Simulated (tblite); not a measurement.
**Geometry relaxation, with input and output: C4H10B2F2Si (part 1 of 4)**

- system: C4H10B2F2Si, SMILES C=C(C)B[SiH2]CB(F)F
- method: GFN2-xTB geometry optimisation, gas phase (tblite 0.8.0)

It belongs to a series of runs on one base structure; here: H on C replaced by BF2.

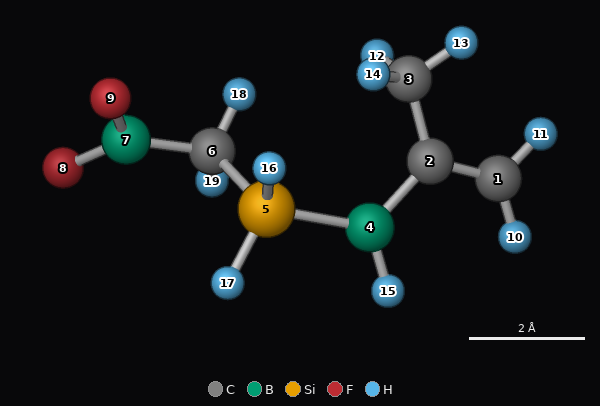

*The starting structure (ball-and-stick view, seen at a tilt; atoms are numbered from 1 in the order of the input).*

## Input file
```
{"job": {"kind": "relax", "xc": "GFN2-xTB", "basis": "xTB"}, "charge": 0, "multiplicity": 1}
C     -2.745300    -1.566800     0.451800
C     -1.789200    -0.670300     0.183400
C     -1.683800     0.591300     1.001600
B     -0.699400    -1.009300    -0.912300
Si     0.814500     0.140100    -1.295300
C      1.926600     0.274900     0.188100
B      3.200100     1.166600    -0.165300
F      4.531700     0.601800    -0.070000
F      3.040800     2.552500    -0.512100
H     -2.829900    -2.500500    -0.091600
H     -3.498000    -1.374000     1.221200
H     -0.976500     0.451100     1.832300
H     -2.685800     0.874100     1.435100
H     -1.353000     1.438700     0.358600
H     -0.802800    -2.005600    -1.527800
H      0.327200     1.477400    -1.672100
H      1.575400    -0.433900    -2.418100
H      1.378000     0.738800     1.029900
H      2.259700    -0.737600     0.497000
```

The first line tells a small driver script what to run in tblite; the rest is the geometry in Å.

Run as:
```bash
OMP_NUM_THREADS=1 python <driver script> task.json out
```

## Log
```
step      E/eV     max force
  0    -743.95192    3.434
  1    -744.38284    2.315
  2    -744.57074    2.049
  3    -744.62474    0.503
  4    -744.64601    0.406
  5    -744.66502    0.347
  6    -744.67121    0.258
  7    -744.67888    0.263
  8    -744.68556    0.295
  9    -744.69194    0.203
 10    -744.69680    0.228
 11    -744.70033    0.170
 12    -744.70249    0.129
 13    -744.70389    0.082
 14    -744.70497    0.109
 15    -744.70607    0.111
 16    -744.70720    0.095
 17    -744.70827    0.075
 18    -744.70931    0.079
 19    -744.71030    0.103
 20    -744.71127    0.088
 21    -744.71241    0.092
 22    -744.71394    0.122
 23    -744.71607    0.135
 24    -744.71863    0.153
 25    -744.72084    0.108
 26    -744.72252    0.099
 27    -744.72417    0.131
 28    -744.72592    0.162
 29    -744.72750    0.134
 30    -744.72889    0.113
 31    -744.73012    0.148
 32    -744.73163    0.121
 33    -744.73375    0.137
 34    -744.73509    0.099
 35    -744.73626    0.077
 36    -744.73713    0.066
 37    -744.73783    0.054
 38    -744.73827    0.051
 39    -744.73854    0.074
 40    -744.73887    0.062
 41    -744.73914    0.043
 42    -744.73948    0.035
 43    -744.73962    0.034
 44    -744.73984    0.030
 45    -744.73994    0.025
 46    -744.74001    0.016
 47    -744.74006    0.018
 48    -744.74012    0.019
 49    -744.74018    0.020
 50    -744.74023    0.018
 51    -744.74029    0.020
 52    -744.74036    0.020
 53    -744.74048    0.031
 54    -744.74064    0.034
 55    -744.74083    0.034
 56    -744.74103    0.038
 57    -744.74125    0.031
 58    -744.74155    0.041
 59    -744.74188    0.040
 60    -744.74214    0.029
 61    -744.74231    0.027
 62    -744.74247    0.029
 63    -744.74265    0.032
 64    -744.74284    0.025
 65    -744.74301    0.027
 66    -744.74317    0.030
 67    -744.74338    0.037
 68    -744.74365    0.043
 69    -744.74392    0.032
 70    -744.74413    0.035
 71    -744.74431    0.031
 72    -744.74447    0.034
 73    -744.74465    0.031
 74    -744.74489    0.036
 75    -744.74509    0.042
 76    -744.74534    0.040
 77    -744.74572    0.038
 78    -744.74610    0.033
 79    -744.74639    0.030
 80    -744.74661    0.034
 81    -744.74687    0.030
 82    -744.74717    0.041
 83    -744.74744    0.037
 84    -744.74765    0.025
 85    -744.74784    0.028
 86    -744.74798    0.028
 87    -744.74832    0.036
 88    -744.74867    0.038
 89    -744.74900    0.036
 90    -744.74921    0.029
 91    -744.74935    0.021
 92    -744.74946    0.022
 93    -744.74952    0.014
 94    -744.74956    0.012
 95    -744.74958    0.011
 96    -744.74960    0.013
 97    -744.74962    0.011
 98    -744.74965    0.009
```

## Trajectory as extended XYZ (Å, eV, eV/Å), 43 of the 99 frames kept, from step=0 to step=98
```
19
Properties=species:S:1:pos:R:3:forces:R:3 step=0 energy=-743.95192
C    -2.7453   -1.5668    0.4518   -0.4130   0.0990   0.2210
C    -1.7892   -0.6703    0.1834    0.6990  -0.3760  -0.4500
C    -1.6838    0.5913    1.0016   -0.7970   0.6960  -0.0630
B    -0.6994   -1.0093   -0.9123   -0.6400  -0.1230   0.6060
Si    0.8145    0.1401   -1.2953   -0.9990  -0.1720  -1.1120
C     1.9266    0.2749    0.1881    1.9970   0.5670   1.1990
B     3.2001    1.1666   -0.1653    1.1490   0.7470   0.2030
F     4.5317    0.6018   -0.0700   -2.9340   1.7150  -0.4930
F     3.0408    2.5525   -0.5121    0.8180  -3.1650   0.7250
H    -2.8299   -2.5005   -0.0916   -0.0080   0.2370   0.1450
H    -3.4980   -1.3740    1.2212    0.2220  -0.1940  -0.2510
H    -0.9765    0.4511    1.8323   -0.2330   0.1130  -0.3550
H    -2.6858    0.8741    1.4351    0.9900  -0.3150  -0.3190
H    -1.3530    1.4387    0.3586   -0.1130  -0.5980   0.5610
H    -0.8028   -2.0056   -1.5278   -0.2060   0.0610   0.1290
H     0.3272    1.4774   -1.6721    0.2120   0.1600  -0.1130
H     1.5754   -0.4339   -2.4181    0.2380   0.2140  -0.0930
H     1.3780    0.7388    1.0299    0.2520  -0.3000  -0.4970
H     2.2597   -0.7376    0.4970   -0.2350   0.6340  -0.0440
19
Properties=species:S:1:pos:R:3:forces:R:3 step=2 energy=-744.57074
C    -2.7477   -1.5573    0.4518   -0.3890  -0.2900   0.0940
C    -1.7784   -0.6836    0.1804    0.1820   0.4020   0.1860
C    -1.7011    0.6007    0.9954    0.2400  -0.5070  -0.1750
B    -0.7195   -1.0165   -0.8938    0.0940  -0.0600  -0.0220
Si    0.7874    0.1344   -1.3214    0.2260   0.0260   0.3170
C     1.9922    0.3016    0.2112   -0.3820  -0.0490  -0.3790
B     3.2305    1.1825   -0.1494   -1.6630  -0.9940   0.6670
F     4.4228    0.6741   -0.0925    1.2300   0.0270  -0.2500
F     3.0787    2.4328   -0.4853    0.3700   0.8110  -0.2630
H    -2.8311   -2.4913   -0.0850   -0.0170   0.0900   0.0720
H    -3.4937   -1.3804    1.2156   -0.0030  -0.0310  -0.0250
H    -0.9890    0.4572    1.8148   -0.0800   0.0570  -0.1450
H    -2.6568    0.8638    1.4259   -0.2180  -0.0170   0.0830
H    -1.3562    1.4205    0.3779    0.0720   0.0970  -0.0500
H    -0.8133   -2.0035   -1.5208   -0.2440  -0.0680   0.1270
H     0.3362    1.4869   -1.6784    0.1510   0.1630  -0.1340
H     1.5867   -0.4247   -2.4242    0.1510   0.1720  -0.1080
H     1.3879    0.7288    1.0132    0.1390   0.0130  -0.1090
H     2.2546   -0.7168    0.4990    0.1420   0.1580   0.1140
19
Properties=species:S:1:pos:R:3:forces:R:3 step=5 energy=-744.66502
C    -2.7563   -1.5592    0.4539    0.0620   0.0790   0.0050
C    -1.7766   -0.6831    0.1867   -0.0890  -0.1780  -0.0180
C    -1.6986    0.5878    0.9880   -0.0450   0.1190   0.0370
B    -0.7178   -1.0206   -0.8894    0.0380  -0.0260   0.0110
Si    0.7926    0.1353   -1.3154   -0.0690  -0.0020  -0.1580
C     1.9714    0.2921    0.2013   -0.1190  -0.1050   0.0130
B     3.1938    1.1576   -0.1232    0.2850   0.1680  -0.1040
F     4.4386    0.6997   -0.1120   -0.0040   0.0490  -0.0830
F     3.1067    2.4303   -0.4864    0.0430  -0.0100   0.0630
H    -2.8332   -2.4880   -0.0815   -0.0430  -0.0600  -0.0120
H    -3.4973   -1.3829    1.2165   -0.0990   0.0040   0.0540
H    -0.9921    0.4602    1.8064    0.0650  -0.0190   0.0230
H    -2.6588    0.8578    1.4261   -0.0140  -0.0770  -0.0290
H    -1.3531    1.4200    0.3790    0.0080  -0.0280  -0.0400
H    -0.8319   -2.0079   -1.5113   -0.1790  -0.0540   0.0910
H     0.3495    1.4965   -1.6874    0.1700   0.0140  -0.0590
H     1.5978   -0.4099   -2.4301    0.0830   0.1850  -0.0030
H     1.3936    0.7294    1.0060   -0.1410   0.0630   0.0890
H     2.2622   -0.7061    0.5071    0.0490  -0.1230   0.1200
19
Properties=species:S:1:pos:R:3:forces:R:3 step=7 energy=-744.67888
C    -2.7594   -1.5588    0.4557   -0.0650  -0.0650   0.0390
C    -1.7778   -0.6890    0.1883    0.0370   0.0570   0.0210
C    -1.6998    0.5881    0.9870    0.0170  -0.0170   0.0210
B    -0.7161   -1.0241   -0.8870   -0.0520  -0.0330  -0.0100
Si    0.7901    0.1353   -1.3226   -0.0510  -0.0190  -0.0940
C     1.9606    0.2849    0.1994    0.2140   0.0860   0.1270
B     3.1966    1.1574   -0.1196   -0.0040   0.0040  -0.1080
F     4.4416    0.7130   -0.1243    0.1150  -0.1330  -0.0170
F     3.1197    2.4268   -0.4823   -0.0840   0.1660   0.0390
H    -2.8367   -2.4893   -0.0802   -0.0480  -0.0240   0.0210
H    -3.5037   -1.3837    1.2192   -0.0330   0.0080  -0.0160
H    -0.9901    0.4604    1.8041    0.0310  -0.0130   0.0110
H    -2.6604    0.8512    1.4245   -0.0310  -0.0310  -0.0110
H    -1.3517    1.4180    0.3771   -0.0210  -0.0230  -0.0490
H    -0.8495   -2.0127   -1.5022   -0.1120  -0.0600   0.0600
H     0.3647    1.5012   -1.6944    0.1340   0.0170  -0.0470
H     1.6073   -0.3932   -2.4329    0.0850   0.1380  -0.0350
H     1.3877    0.7326    1.0076   -0.0810  -0.0200  -0.0120
H     2.2672   -0.7087    0.5171   -0.0510  -0.0370   0.0590
19
Properties=species:S:1:pos:R:3:forces:R:3 step=9 energy=-744.69194
C    -2.7649   -1.5612    0.4596    0.0000  -0.0100   0.0090
C    -1.7787   -0.6930    0.1920   -0.0090   0.0290   0.0570
C    -1.6996    0.5873    0.9877    0.0230  -0.0840  -0.0070
B    -0.7181   -1.0299   -0.8856   -0.0980  -0.0050  -0.0180
Si    0.7858    0.1340   -1.3342    0.1130  -0.0210   0.1450
C     1.9624    0.2827    0.2051    0.1690   0.1070   0.0320
B     3.2029    1.1594   -0.1247   -0.1040  -0.0590  -0.0120
F     4.4506    0.7167   -0.1380    0.0140  -0.1270  -0.0270
F     3.1261    2.4341   -0.4748   -0.1010   0.0790   0.0470
H    -2.8438   -2.4926   -0.0773   -0.0410   0.0150   0.0490
H    -3.5130   -1.3837    1.2209    0.0140   0.0070  -0.0540
H    -0.9856    0.4596    1.8027   -0.0190   0.0110  -0.0110
H    -2.6643    0.8424    1.4221    0.0160   0.0130   0.0070
H    -1.3521    1.4143    0.3716   -0.0500  -0.0400  -0.0070
H    -0.8752   -2.0223   -1.4887   -0.0300  -0.0560   0.0230
H     0.3899    1.5072   -1.7049    0.0730   0.0260  -0.0280
H     1.6231   -0.3664   -2.4385    0.0770   0.0670  -0.0670
H     1.3761    0.7343    1.0081    0.0510  -0.0710  -0.1270
H     2.2683   -0.7138    0.5313   -0.0960   0.1210  -0.0120
19
Properties=species:S:1:pos:R:3:forces:R:3 step=12 energy=-744.70249
C    -2.7691   -1.5634    0.4636    0.0130   0.0190  -0.0100
C    -1.7802   -0.6971    0.1982   -0.0090  -0.0480  -0.0230
C    -1.6993    0.5816    0.9885   -0.0180   0.0020   0.0080
B    -0.7269   -1.0343   -0.8865    0.0500   0.0240  -0.0260
Si    0.7938    0.1309   -1.3316    0.0630  -0.0130   0.0210
C     1.9746    0.2884    0.2093   -0.0880  -0.0220  -0.0920
B     3.2061    1.1606   -0.1300    0.0360   0.0320   0.0390
F     4.4537    0.7093   -0.1540   -0.0810  -0.0280  -0.0640
F     3.1218    2.4425   -0.4619   -0.0320  -0.0450   0.0540
H    -2.8540   -2.4946   -0.0703   -0.0200  -0.0150   0.0140
H    -3.5204   -1.3825    1.2182   -0.0170   0.0270   0.0090
H    -0.9832    0.4602    1.8013   -0.0060   0.0110   0.0120
H    -2.6646    0.8363    1.4213    0.0160   0.0230   0.0350
H    -1.3578    1.4064    0.3664   -0.0320  -0.0230  -0.0050
H    -0.8993   -2.0352   -1.4750    0.0350   0.0110  -0.0040
H     0.4191    1.5126   -1.7153    0.0370  -0.0590   0.0360
H     1.6434   -0.3366   -2.4481    0.0060   0.0200   0.0200
H     1.3709    0.7316    0.9979    0.0300   0.0610  -0.0170
H     2.2617   -0.7074    0.5426    0.0160   0.0250  -0.0100
19
Properties=species:S:1:pos:R:3:forces:R:3 step=14 energy=-744.70497
C    -2.7700   -1.5634    0.4640   -0.0210  -0.0120  -0.0030
C    -1.7802   -0.6997    0.1982    0.0190   0.0070  -0.0190
C    -1.7002    0.5794    0.9889   -0.0090   0.0080   0.0070
B    -0.7263   -1.0335   -0.8885    0.0450  -0.0020   0.0060
Si    0.8003    0.1290   -1.3284   -0.0520  -0.0260  -0.0920
C     1.9735    0.2894    0.2048   -0.0160  -0.0110   0.0240
B     3.2061    1.1613   -0.1279   -0.0190  -0.0050   0.0010
F     4.4495    0.7043   -0.1615   -0.0150  -0.0190  -0.0570
F     3.1178    2.4424   -0.4555    0.0000   0.0140   0.0480
H    -2.8575   -2.4957   -0.0674   -0.0150  -0.0220   0.0030
H    -3.5223   -1.3803    1.2175   -0.0060   0.0290   0.0090
H    -0.9836    0.4612    1.8017    0.0050   0.0020   0.0070
H    -2.6634    0.8371    1.4238   -0.0060   0.0040   0.0320
H    -1.3616    1.4031    0.3651   -0.0130  -0.0010  -0.0170
H    -0.9008   -2.0371   -1.4729    0.0470   0.0290  -0.0150
H     0.4273    1.5097   -1.7147    0.0230  -0.0400   0.0370
H     1.6481   -0.3297   -2.4492    0.0140  -0.0010   0.0180
H     1.3730    0.7346    0.9932   -0.0110   0.0790   0.0140
H     2.2605   -0.7029    0.5435    0.0300  -0.0330  -0.0020
19
Properties=species:S:1:pos:R:3:forces:R:3 step=16 energy=-744.70720
C    -2.7719   -1.5638    0.4639   -0.0140  -0.0110  -0.0040
C    -1.7796   -0.7023    0.1974    0.0050   0.0320   0.0200
C    -1.7016    0.5776    0.9898    0.0040  -0.0010  -0.0040
B    -0.7227   -1.0334   -0.8896   -0.0280  -0.0290   0.0450
Si    0.8029    0.1251   -1.3319   -0.0480  -0.0240  -0.0350
C     1.9707    0.2893    0.2024    0.0380   0.0080   0.0870
B     3.2047    1.1613   -0.1261   -0.0610  -0.0400  -0.0400
F     4.4446    0.6987   -0.1742    0.0200  -0.0100  -0.0490
F     3.1146    2.4437   -0.4451    0.0200   0.0470   0.0480
H    -2.8624   -2.4984   -0.0642   -0.0090   0.0000   0.0070
H    -3.5249   -1.3759    1.2173    0.0240   0.0200  -0.0200
H    -0.9835    0.4623    1.8022    0.0060  -0.0020  -0.0160
H    -2.6628    0.8376    1.4285   -0.0070  -0.0200   0.0100
H    -1.3663    1.3997    0.3623   -0.0030   0.0120  -0.0080
H    -0.8996   -2.0372   -1.4715    0.0520   0.0110  -0.0290
H     0.4378    1.5047   -1.7119   -0.0140   0.0340   0.0110
H     1.6549   -0.3223   -2.4495    0.0390  -0.0390  -0.0250
H     1.3737    0.7435    0.9895   -0.0230   0.0320  -0.0010
H     2.2616   -0.7010    0.5448   -0.0020  -0.0220   0.0050
19
Properties=species:S:1:pos:R:3:forces:R:3 step=19 energy=-744.71030
C    -2.7750   -1.5642    0.4631    0.0150   0.0200   0.0030
C    -1.7797   -0.7043    0.1991   -0.0160  -0.0200   0.0140
C    -1.7034    0.5759    0.9907    0.0020   0.0080  -0.0070
B    -0.7209   -1.0367   -0.8856   -0.0060  -0.0060   0.0030
Si    0.8037    0.1175   -1.3385    0.0640   0.0320   0.0740
C     1.9689    0.2896    0.2072   -0.0240  -0.0020  -0.0280
B     3.1990    1.1587   -0.1297    0.0320   0.0140  -0.0320
F     4.4371    0.6900   -0.2003   -0.0180   0.0130  -0.0610
F     3.1126    2.4492   -0.4223    0.0230  -0.0080   0.0460
H    -2.8705   -2.5020   -0.0588    0.0090   0.0190  -0.0020
H    -3.5261   -1.3669    1.2148   -0.0080   0.0060  -0.0050
H    -0.9819    0.4638    1.8006    0.0190   0.0010  -0.0270
H    -2.6624    0.8350    1.4362    0.0010  -0.0310  -0.0170
H    -1.3737    1.3964    0.3578   -0.0020   0.0180   0.0140
H    -0.8911   -2.0369   -1.4736    0.0170  -0.0270  -0.0140
H     0.4507    1.5025   -1.7066   -0.0400   0.0410  -0.0100
H     1.6696   -0.3172   -2.4529   -0.0020  -0.0500   0.0020
H     1.3713    0.7598    0.9845   -0.0200  -0.0440   0.0040
H     2.2620   -0.7009    0.5486   -0.0450   0.0180   0.0440
```

Cost: the GFN2-xTB geometry optimisation behind this (19 atoms in its input) needed 1.3 s of wall time on one thread of Arm Neoverse N1, with a peak memory of 0.18 GiB. The host was shared with other jobs, which can slow a run.
